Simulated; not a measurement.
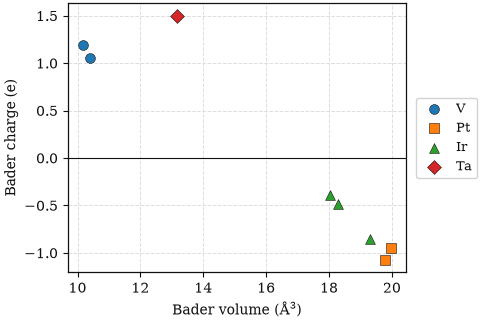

Bader charges of the atoms (positive: electrons lost), against the volumes of their basins.

The input:

```
crystal:
  lattice:
    - [3.832156, -0.006319, 0.022768]
    - [0.006377, -3.891757, -0.056023]
    - [0.051914, 0.126589, 8.657432]
  atoms:
    - { symbol: Ta, position: [0.865626, 0.779404, 0.104397], spin: 0.0 }
    - { symbol: Ir, position: [0.29466, 0.765857, 0.335872], spin: 1.0 }
    - { symbol: Ir, position: [0.850917, 0.304274, 0.336667], spin: 1.0 }
    - { symbol: Ir, position: [0.323425, 0.30072, 0.093583], spin: 1.0 }
    - { symbol: Pt, position: [0.724258, 0.01607, 0.615997], spin: 0.0 }
    - { symbol: Pt, position: [0.221372, 0.019064, 0.828571], spin: 0.0 }
    - { symbol: V, position: [0.729559, 0.535752, 0.824014], spin: 2.0 }
    - { symbol: V, position: [0.250409, 0.511209, 0.62164], spin: 2.0 }
kpoints:
  mp_grid: { grid: [5, 5, 2], shift: [0.0, 0.0, 0.5] }
magnetization:
  spin_polarized: true
scf:
  occupations: { method: fermi_dirac }
  lower_state_search: "off"
  max_iter: 200
hamiltonian:
  pseudopotentials: { kind: paw }
  xc: r2scan
basis:
  ecutwfc: 500
  fft_grid_basis: typed
output:
  forces: true
  stress: true
  eigenvalues: true
  bader: true
  populations: true
  elf: true
  write_potential: true
  volumetric_format: npy
  dos:
    e_range: [-12, 8]
    de: 0.05
    projected: { site_lists: { Ir: [Ir], Pt: [Pt], Ta: [Ta], V: [V] } }
checkpoint:
  read: saved_state
```

### What are the charges by element?

The Bader charges are Ta +1.50 e, V from +1.06 to +1.20 e, Ir from −0.85 to −0.39 e and Pt from −1.08 to −0.95 e. Summed over the cell, V gives up most (2.3 e) and Pt takes most (2.0 e).

### Are all Ir atoms alike?

The charges of the Ir atoms differ by up to 0.46 e, so they sit on unlike sites.

The atoms aren't at rest in this cell (largest force 2.5 eV/Å), so the relaxed material can differ. Spin-orbit coupling is left out, which matters for Pt and others.

Cost: the run behind this (8 atoms in its input) took 3.1 min of wall time on one thread (processor not recorded). The program was a development build.
